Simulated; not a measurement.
# Structural relaxation of random alloy of the zinc-blende GaP-GaAs line, x = 0.625 (64 atoms)

How does random alloy of the zinc-blende GaP-GaAs line, x = 0.625 (64 atoms) relax, and what do bonds, charges and levels look like afterwards?

Calculated with an electronic-structure code; Kohn-Sham DFT, PBE, PAW (set soft_2), plane waves.

## (1) Set-up

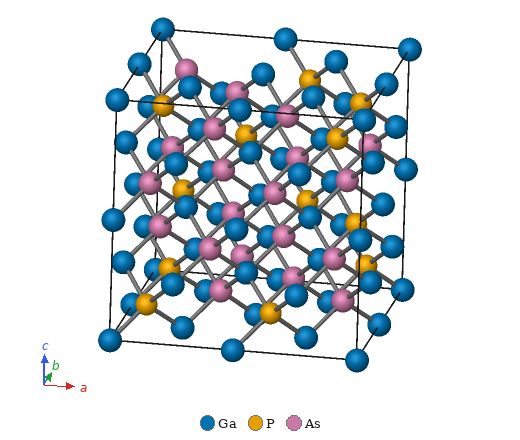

Start, viewed slightly off an axis; gallium blue, phosphorus orange, arsenic pink. Bonds to atoms that aren't drawn are left out. Some periodic images of atoms are drawn too.

The cell holds 64 atoms: 32 Ga, 12 P and 20 As. Cell: a = 11.320 Å, b = 11.320 Å, c = 11.320 Å, α = 90.0°, β = 90.0°, γ = 90.0°. It derives from GaP (zinc-blende GaP-GaAs) and GaAs, repeated 2×2×2. Zinc-blende GaP-GaAs: 64 atoms, 20 of 32 P sites given to As at random, cell and internal coordinates interpolated linearly between the end members (Vegard's rule); not relaxed, displaced by a Gaussian of 0.02 Å. Lattice constants are starting values near those of PBE.

What the set-up can't give: The host structure and its lattice constant were typed by rule, without a check against the phase diagram. Only the Γ point is sampled in the main run, in a cell whose shortest periodic width is 11 Å.

## (2) Single point at the start

A single point comes first, to see the forces before anything moves.

The input, input.yaml:

```yaml
crystal:
  lattice:
    - [11.32, 0.0, 0.0]
    - [0.0, 11.32, 0.0]
    - [0.0, 0.0, 11.32]
  atoms:
    - { symbol: Ga, position: [0.00287, 0.99892, 0.99907] }
    - { symbol: P, position: [0.1231, 0.12653, 0.12093] }
    - { symbol: Ga, position: [0.00308, 0.24866, 0.25056] }
    - { symbol: As, position: [0.12456, 0.37758, 0.37136] }
    - { symbol: Ga, position: [0.24943, 0.99932, 0.252] }
    - { symbol: As, position: [0.37306, 0.1247, 0.37345] }
    - { symbol: Ga, position: [0.25007, 0.25103, 0.99806] }
    - { symbol: As, position: [0.37702, 0.37659, 0.12589] }
    - { symbol: Ga, position: [0.00159, 0.99879, 0.49978] }
    - { symbol: As, position: [0.12335, 0.12453, 0.62594] }
    - { symbol: Ga, position: [0.99878, 0.2493, 0.74879] }
    - { symbol: P, position: [0.12351, 0.37381, 0.87498] }
    - { symbol: Ga, position: [0.24803, 0.00041, 0.75293] }
    - { symbol: As, position: [0.37631, 0.12466, 0.87343] }
    - { symbol: Ga, position: [0.24868, 0.25299, 0.50009] }
    - { symbol: As, position: [0.37387, 0.37534, 0.62871] }
    - { symbol: Ga, position: [0.00021, 0.50109, 0.00053] }
    - { symbol: P, position: [0.12438, 0.62298, 0.12438] }
    - { symbol: Ga, position: [0.99963, 0.75104, 0.25148] }
    - { symbol: P, position: [0.12665, 0.8755, 0.37656] }
    - { symbol: Ga, position: [0.24867, 0.50221, 0.25091] }
    - { symbol: As, position: [0.37447, 0.62586, 0.37487] }
    - { symbol: Ga, position: [0.252, 0.75269, 0.00386] }
    - { symbol: As, position: [0.37253, 0.87245, 0.12411] }
    - { symbol: Ga, position: [0.00028, 0.50155, 0.50056] }
    - { symbol: As, position: [0.12143, 0.62446, 0.62646] }
    - { symbol: Ga, position: [0.00041, 0.75135, 0.74961] }
    - { symbol: As, position: [0.12465, 0.87533, 0.87572] }
    - { symbol: Ga, position: [0.25035, 0.50021, 0.74882] }
    - { symbol: As, position: [0.37567, 0.62522, 0.877] }
    - { symbol: Ga, position: [0.25212, 0.75033, 0.49934] }
    - { symbol: P, position: [0.37387, 0.87575, 0.62514] }
    - { symbol: Ga, position: [0.49939, 8.0e-05, 0.9989] }
    - { symbol: P, position: [0.62623, 0.12421, 0.12716] }
    - { symbol: Ga, position: [0.50071, 0.25105, 0.24807] }
    - { symbol: As, position: [0.6253, 0.37631, 0.37332] }
    - { symbol: Ga, position: [0.74953, 6.0e-05, 0.24757] }
    - { symbol: As, position: [0.87556, 0.12649, 0.37348] }
    - { symbol: Ga, position: [0.75062, 0.24768, 0.99993] }
    - { symbol: As, position: [0.87215, 0.37698, 0.12572] }
    - { symbol: Ga, position: [0.49996, 0.99863, 0.50225] }
    - { symbol: As, position: [0.62848, 0.12172, 0.62718] }
    - { symbol: Ga, position: [0.50288, 0.2506, 0.74788] }
    - { symbol: As, position: [0.62653, 0.37468, 0.87393] }
    - { symbol: Ga, position: [0.74783, 0.00097, 0.7514] }
    - { symbol: P, position: [0.8739, 0.12592, 0.87298] }
    - { symbol: Ga, position: [0.75142, 0.25008, 0.49967] }
    - { symbol: As, position: [0.87482, 0.37654, 0.62633] }
    - { symbol: Ga, position: [0.50094, 0.50024, 0.00014] }
    - { symbol: As, position: [0.62609, 0.62541, 0.12621] }
    - { symbol: Ga, position: [0.49945, 0.7457, 0.25184] }
    - { symbol: P, position: [0.62886, 0.87578, 0.37482] }
    - { symbol: Ga, position: [0.74976, 0.49979, 0.25003] }
    - { symbol: P, position: [0.87302, 0.62409, 0.37324] }
    - { symbol: Ga, position: [0.75044, 0.74948, 0.00087] }
    - { symbol: P, position: [0.87469, 0.87674, 0.12538] }
    - { symbol: Ga, position: [0.50387, 0.49665, 0.49886] }
    - { symbol: As, position: [0.62659, 0.62947, 0.62456] }
    - { symbol: Ga, position: [0.50008, 0.7496, 0.75235] }
    - { symbol: P, position: [0.62449, 0.8762, 0.87443] }
    - { symbol: Ga, position: [0.74775, 0.50055, 0.75089] }
    - { symbol: P, position: [0.87728, 0.6248, 0.87391] }
    - { symbol: Ga, position: [0.75099, 0.75043, 0.5005] }
    - { symbol: As, position: [0.87487, 0.87705, 0.62565] }
kpoints:
  mp_grid: { grid: [1, 1, 1] }
hamiltonian:
  xc: pbe
scf:
  occupations: { method: fermi_dirac, width: 0.025 }
output:
  forces: true
```

Command:

```bash
$ dft run input.yaml --threads 4 --pin off --max-ram 8192MiB --backend cpu --events-out ev --progress --plain --runs-dir out
```

Numbers of over 12 decimals in the logs are rounded to 6 here.

Output:

```text
Engine: dft, x86_64-unknown-linux-gnu
Pseudopotentials: kind: paw
Pseudopotential: Ga, paw, valence charge 13, recommended cutoff 420 eV (normal), Ga.paw
Pseudopotential: P, paw, valence charge 5, recommended cutoff 420 eV (normal), P.paw
Pseudopotential: As, paw, valence charge 15, recommended cutoff 420 eV (normal), As.paw
[... 5 lines on functional and potentials left out ...]
Crystal: 64 atoms, lattice volume = 1450.572 Å³
Basis set: ecut = 420 eV, 28353 PW (Γ), exchange–correlation on 160×160×160 points (8 copies of the dense FFT grid, shifted against one another)
Bands: 452, of which v1, the nominal top of the filled ones, is band 388 counted from 1 (387 counted from 0)
Symmetry: 1 space group operations
Space group: P1 (ITA 1), of the structure as read, at distance tolerance 1.1e-4 Å
k-points: 1
[... 7 lines on functional and potentials left out ...]
Initial density: superposition of atomic densities (neutral atoms: chi_scale 0, normalization atom), corrected by the library's trained network
Initial wavefunctions: pseudopotential atomic-orbital guess
Functional: x = pbe(κ = 0.804, μ = 0.219515), c = pbe(β = 0.066725)
SCF iter   1: F=—  HF=-227264.891677 eV  |F-HF|=—  |Δ(HF+E_count)|=         —  Δρ=1.89e-3  dr2=3.46e-2  ethr=1.77e-3  ⟨swp⟩=6.0  Hψ=1641  notcnv=0  defer=8
preconditioner: auto → Resta (q_TF=auto, 2.458 Å⁻¹)  ε∞=3.9  [insulator: Δε(μ)=0.614 eV  Ē_g=13.768 eV  σ=0.025 eV  W_gap=1.00  n_scr=364 (ndim 8)  ℏωp=23.4 eV  f_vac=0.065  D(μ)=0.00/eV (n_scr^D=0)  ε∞_Penn≈3.9]
SCF iter   2: F=—  HF=-227264.844165 eV  |F-HF|=—  |Δ(HF+E_count)|=   4.75e-2  Δρ=7.47e-4  dr2=7.76e-3  ethr=4.45e-6  ⟨swp⟩=3.0  Hψ=911  notcnv=0  defer=47
SCF iter   3: F=—  HF=-227264.844844 eV  |F-HF|=—  |Δ(HF+E_count)|=   6.78e-4  Δρ=4.92e-4  dr2=1.79e-3  ethr=9.99e-7  ⟨swp⟩=2.0  Hψ=781  notcnv=0  defer=45
automatic band count: iteration 3 solves 450 bands in place of 452: the levels show a gap, and the empty bands left out lie too high to hold charge; the band table lists the bands solved (type scf.n_extra_bands for more)
SCF iter   4: F=—  HF=-227264.843589 eV  |F-HF|=—  |Δ(HF+E_count)|=   1.25e-3  Δρ=1.52e-4  dr2=2.57e-4  ethr=2.30e-7  ⟨swp⟩=2.0  Hψ=679  notcnv=0  defer=45
SCF iter   5: F=—  HF=-227264.843666 eV  |F-HF|=—  |Δ(HF+E_count)|=   7.69e-5  Δρ=3.70e-5  dr2=2.27e-5  ethr=3.31e-8  ⟨swp⟩=2.0  Hψ=781  notcnv=0  defer=45
SCF iter   6: F=—  HF=-227264.842900 eV  |F-HF|=—  |Δ(HF+E_count)|=   7.66e-4  Δρ=2.64e-5  dr2=7.40e-6  ethr=2.93e-9  ⟨swp⟩=3.0  Hψ=784  notcnv=0  defer=45
SCF iter   7: F=—  HF=-227264.842904 eV  |F-HF|=—  |Δ(HF+E_count)|=   4.54e-6  Δρ=6.90e-6  dr2=6.88e-7  ethr=9.54e-10  ⟨swp⟩=2.0  Hψ=681  notcnv=0  defer=45
SCF iter   8: F=—  HF=-227264.842905 eV  |F-HF|=—  |Δ(HF+E_count)|=   1.26e-6  Δρ=2.23e-6  dr2=1.44e-7  ethr=8.86e-11  ⟨swp⟩=3.0  Hψ=798  notcnv=0  defer=45
SCF iter   9: F=-227264.842905 eV  HF=-227264.842905 eV  |F-HF|=8.03e-9  |Δ(HF+E_count)|=   2.01e-8  Δρ=8.79e-7  dr2=9.81e-9  ethr=1.29e-11  ⟨swp⟩=4.0  Hψ=1301  notcnv=0
SCF 1 converged in 9 iterations: F = -227264.842905 eV  dr2 = 9.81e-9
  greatest PAW one-centre occupation: 0.999 electrons in one spin orbital (limit 2), on the As atom at site 35 (counted from 0), in its partial waves of l = 2
SCF converged after 9 iterations
Free energy (F): -227264.842905 eV
Harris-Foulkes:  -227264.842905 eV  (|F-HF|=8.03e-9)
Internal energy: -227264.842897 eV  (E = F + TS)
E sigma→0 (E₀):  -227264.842901 eV
Entropy (-TS):   -0.000008 eV (-0.000 meV/atom)
Fermi energy:    7.626021 eV
--- Per-component energies (eV) ---
  E_band       = -7331.287851
  E_kinetic    = 6599.270829
  E_local      = -112277.808003  (includes V_loc(G=0)·N_el)
  E_nonlocal   = 604.209055
  E_hartree    = 55281.865900
  E_xc         = -4515.429950
  E_vxc        = -4148.515860  (∫ρ·V_xc dr)
  E_paw        = -107215.759768  (= ΣΔE_a)
  E_vpaw       = -8672.160581  (= ΣTr[D̂ρ^β])
  E_aug_tail   = -0.003904  (compensation charges beyond the density's cutoff)
  E_ewald      = -65741.187056
  E_smearing   = -0.000008  (= −TS)
  E_closure    = -0.000000  (closes the sum)
  Σ components = -227264.842905   (vs F -227264.842905, Δ=0.00e0)
--- Forces (eV/Å), atoms counted from 1 ---
  atom   1  Ga    -0.79796714     0.57186663     0.35486093
  atom   2  P      0.30650741    -0.16723771     0.34636784
  atom   3  Ga    -0.05834513    -0.11670818    -0.70008532
  atom   4  As     0.01925540    -0.09555198     0.45640439
  atom   5  Ga    -0.77024543     0.04255117    -0.42028640
  atom   6  As     0.32580303     0.16771174     0.29060908
  atom   7  Ga    -0.51791450     0.03150990     0.08194968
  atom   8  As    -0.35851283    -0.03612300    -0.15470143
  atom   9  Ga     0.10480916    -0.14454048    -0.37587520
  atom  10  As     0.23985771     0.08544004    -0.13810342
  atom  11  Ga    -0.02646859     0.09654311     0.76282675
  atom  12  P      0.08051359     0.14947117    -0.06303822
  atom  13  Ga     0.45712208    -0.28487970    -0.59962189
  atom  14  As     0.00608544     0.20376429     0.06132552
[...]
atom  63  Ga     0.19738906     0.15891133    -0.82313551
  atom  64  As    -0.01013886    -0.12250691     0.00950916
  max |Σ_I F_I| component: 1.20e-6 eV/Å
```

The job ended after 20 s (4 threads of Intel Xeon Platinum 8259CL at 2.50GHz (Skylake/Cascade Lake), shared host; peak memory 2.1 GiB; 75 s of CPU time).

Read from the output:

```yaml
free_energy: -227264.8429 eV
free_energy_per_atom: -3551.0132 eV/atom
scf_cycles: 9
r_m_s_force_component: 0.335 eV/Å
longest_force: 1.17 eV/Å
fermi_energy: 7.626 eV
```

The r.m.s. force component of 0.34 eV/Å sets the starting point.

Length of the force by element:

| element | coordination | atoms | mean length of the force (eV/Å) | spread | least | most |
| --- | --- | --- | --- | --- | --- | --- |
| As | all | 20 | 0.425 | 0.213 | 0.123 | 0.971 |
| Ga | all | 32 | 0.643 | 0.275 | 0.0981 | 1.17 |
| P | all | 12 | 0.323 | 0.0987 | 0.181 | 0.492 |

## (3) Cell and atoms relaxed

The cell is relaxed with the atoms, since the starting lattice needn't suit this functional.

input.yaml: that of step 2 with these lines changed.

```diff
@@ -15 +15,5 @@
   forces: true
+relax:
+  f_tol: 0.04
+  max_steps: 150
+  cell: {}
```

Output:

```text
[...]
Crystal: 64 atoms, lattice volume = 1450.572 Å³
Basis set: ecut = 420 eV, 28353 PW (Γ), exchange–correlation on 160×160×160 points (8 copies of the dense FFT grid, shifted against one another)
Bands: 466, of which v1, the nominal top of the filled ones, is band 388 counted from 1 (387 counted from 0)
Symmetry: 1 space group operations
[...]
k-points: 1
[...]
SCF iter   1: F=—  HF=-227264.889291 eV  |F-HF|=—  |Δ(HF+E_count)|=         —  Δρ=1.90e-3  dr2=3.56e-2  ethr=1.77e-3  ⟨swp⟩=7.0  Hψ=1847  notcnv=0  defer=6
[...]
SCF iter   9: F=-227264.842905 eV  HF=-227264.842905 eV  |F-HF|=5.44e-9  |Δ(HF+E_count)|=   9.63e-9  Δρ=9.14e-7  dr2=1.01e-8  ethr=1.29e-11  ⟨swp⟩=4.0  Hψ=1483  notcnv=0
SCF 1 converged in 9 iterations: F = -227264.842905 eV  dr2 = 1.01e-8
[...]
relax step   1: F+E_penalty+E_count = -227264.84290533 eV  Δ(F+E_penalty+E_count) = +0.000e0 eV  max|allowed force component| = 8.760e-1 eV/Å  Δτ_max = 0.0000 Å  P = +0.142 GPa  Ω = 1450.572 Å³  (9 SCF iters, dr2 threshold 1.00e-7 eV, accepted)
[...]
relax step   2: F+E_penalty+E_count = -227265.73600905 eV  Δ(F+E_penalty+E_count) = -8.931e-1 eV  max|allowed force component| = 1.958e-1 eV/Å  Δτ_max = 0.1000 Å  P = -0.063 GPa  Ω = 1450.634 Å³  energy of the carried Pulay correction = -1.312e-5 eV  (7 SCF iters, dr2 threshold 6.40e-6 eV, accepted)
[...]
relax step   3: F+E_penalty+E_count = -227265.77875011 eV  Δ(F+E_penalty+E_count) = -4.274e-2 eV  max|allowed force component| = 1.486e-2 eV/Å  Δτ_max = 0.0346 Å  P = -0.021 GPa  Ω = 1449.690 Å³  energy of the carried Pulay correction = +1.872e-4 eV  (6 SCF iters, dr2 threshold 2.39e-6 eV, accepted)
[...]
relax step   4: F+E_penalty+E_count = -227265.77875042 eV  Δ(F+E_penalty+E_count) = -3.091e-7 eV  max|allowed force component| = 1.480e-2 eV/Å  Δτ_max = 0.0000 Å  P = -0.021 GPa  Ω = 1449.690 Å³  stress off target by 3.61e-2 GPa  SCF on the basis re-selected at this cell (its energy is not comparable with the rows above)  (6 SCF iters)
basis re-selected at this cell: Δ(F+E_penalty+E_count) = -3.091e-7 eV, ΔP = +0.000 GPa vs the last step (what re-selecting the basis moved, of the pressure what is left beyond the Pulay correction that the steps carried, after the strain that the cell walked since its last selection, [...]
SCF converged after 6 iterations
Free energy (F): -227265.778750 eV
[...]
Internal energy: -227265.778741 eV  (E = F + TS)
E sigma→0 (E₀):  -227265.778745 eV
Entropy (-TS):   -0.000010 eV (-0.000 meV/atom)
Fermi energy:    7.637471 eV
[...]
--- Forces (eV/Å), atoms counted from 1 ---
  atom   1  Ga    -0.00243232    -0.00429733     0.00773301
  atom   2  P     -0.00642001     0.00092585     0.00143684
  atom   3  Ga     0.00089006     0.00298870    -0.00995878
  atom   4  As     0.00044868     0.00152807    -0.00367989
  atom   5  Ga     0.00761382     0.00759484    -0.00365023
  atom   6  As    -0.00238826    -0.00753619    -0.00240009
  atom   7  Ga     0.00395229     0.00688353     0.00343239
  atom   8  As    -0.00023291    -0.00560894    -0.00115643
  atom   9  Ga    -0.00321686    -0.00413123    -0.01067658
  atom  10  As    -0.00077667    -0.00394659     0.00731362
  atom  11  Ga    -0.00161799     0.01127569     0.00111608
  atom  12  P     -0.00379188     0.00150020     0.00197444
  atom  13  Ga     0.00748501     0.00002147    -0.01343235
  atom  14  As    -0.00735440    -0.00724394     0.00136527
[...]
atom  63  Ga     0.00089703     0.00861778     0.00006590
  atom  64  As     0.00260821    -0.00127123    -0.00503225
  max |Σ_I F_I| component: 6.25e-7 eV/Å
--- Stress (GPa, compression-positive) ---
       -0.025164      -0.013086       0.010173
       -0.013086      -0.011351      -0.015930
        0.010173      -0.015930      -0.025022
  P = ⅓ Tr σ = -0.0205 GPa (-0.205 kbar)
--- Relaxed structure (3 steps of the walk, 3 accepted, 1 SCFs on fresh bases) ---
  F+E_penalty+E_count = -227265.77875042 eV   max|allowed force component| = 1.480e-2 eV/Å   (the final SCF, on the basis selected at the relaxed cell)
  cell:  # Å, volume = 1449.6901 Å³
    - [11.318343, 0.00164206, -0.00127826]
    - [0.00164206, 11.316445, 0.00194044]
    - [-0.00127826, 0.00194044, 11.318328]
  atoms:
    - { symbol: Ga, position: [-0.00331266, 1.002593, 1.003821] }
    - { symbol: P, position: [0.122948, 0.123687, 0.123929] }
    - { symbol: Ga, position: [0.00281089, 0.246752, 0.246081] }
    - { symbol: As, position: [0.123921, 0.376322, 0.372824] }
[...]
- { symbol: As, position: [0.874101, 0.874321, 0.625184] }
```

Run time: 79 s. Hardware: 4 threads; peak memory 2.2 GiB.

Relaxation path:

| step | energy less that of the first step (eV) | largest force component (eV/Å) | pressure (GPa) | volume (Å³) |
| --- | --- | --- | --- | --- |
| 1 | 0.0000 | 0.8760 | 0.14 | 1450.57 |
| 2 | -0.8931 | 0.1958 | -0.06 | 1450.63 |
| 3 | -0.9358 | 0.0149 | -0.02 | 1449.69 |
| 4* | -0.9358 | 0.0148 | -0.02 | 1449.69 |

Relaxation steps marked * repeat the geometry before them on a plane-wave basis chosen anew for their cell, so energy and pressure can jump there.

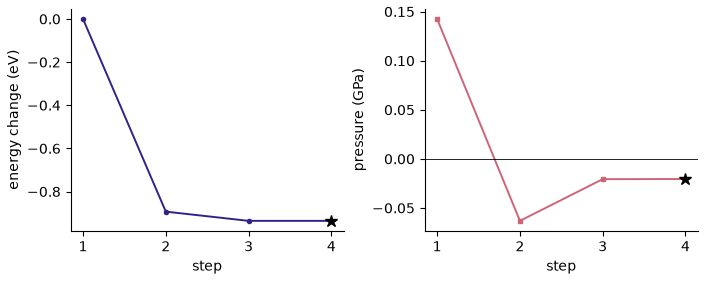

Energy and pressure along the relaxation. Stars mark steps on a basis chosen anew.

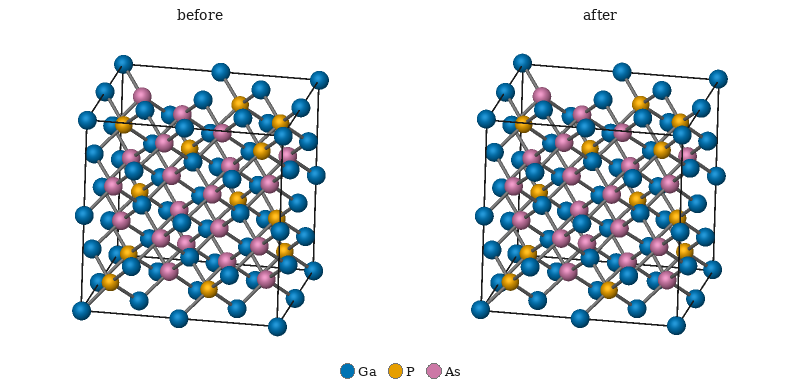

Before and after, at one scale. Bonds to atoms that aren't drawn are left out.

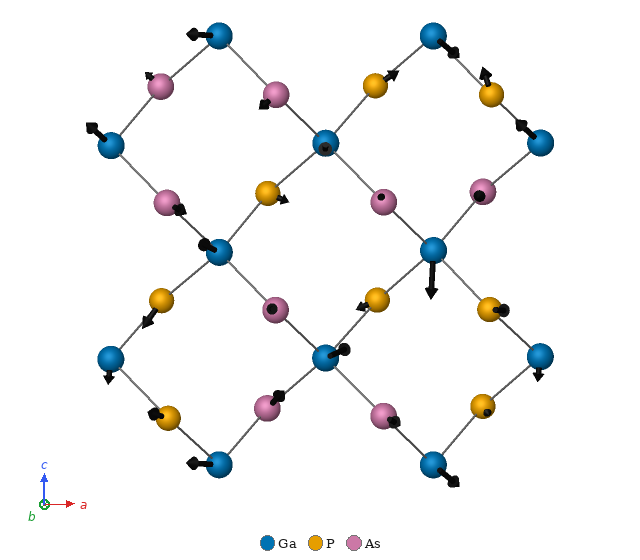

Displacements in the relaxation, exaggerated, measured against the changing cell; the longest in the cell stands for 0.11 Å. Drawn is a slice 5 Å thick, seen along the normal of the ac plane.

| cell as run | before | after | change |
| --- | --- | --- | --- |
| a (Å) | 11.320 | 11.318 | -0.0 % |
| b (Å) | 11.320 | 11.316 | -0.0 % |
| c (Å) | 11.320 | 11.318 | -0.0 % |
| α (°) | 90.00 | 89.98 | -0.0 % |
| β (°) | 90.00 | 90.01 | +0.0 % |
| γ (°) | 90.00 | 89.98 | -0.0 % |
| volume (Å³/atom) | 22.67 | 22.65 | -0.1 % |

The atoms that moved most (Å, as changes of fractional coordinates times the final cell):

| atom | dx | dy | dz | length |
| --- | --- | --- | --- | --- |
| Ga51 | 0.047 | 0.094 | 0.010 | 0.106 |
| Ga11 | 0.007 | -0.001 | 0.097 | 0.098 |
| Ga1 | -0.070 | 0.042 | 0.054 | 0.098 |
| Ga13 | 0.062 | -0.047 | -0.057 | 0.097 |
| Ga61 | 0.067 | 0.048 | 0.039 | 0.091 |
| Ga59 | 0.005 | 0.086 | -0.020 | 0.088 |
| Ga7 | -0.081 | -0.025 | 0.024 | 0.088 |
| Ga63 | -0.004 | 0.008 | -0.084 | 0.084 |

The relaxation changed the energy by -14.6 meV/atom, and atoms moved by 0.059 Å r.m.s., 0.11 Å at most.

(Continued in part 2 of 3.)

[Logs are printed without paths, hosts, clocks, repeated set-up lines and the standing remarks that a program may print on its own settings, such as how far it seeks lower states.]

[Hosts, paths, dates, database ids (printed as entryN), source tags and the programs' standing remarks are cut or masked in the printed files.]
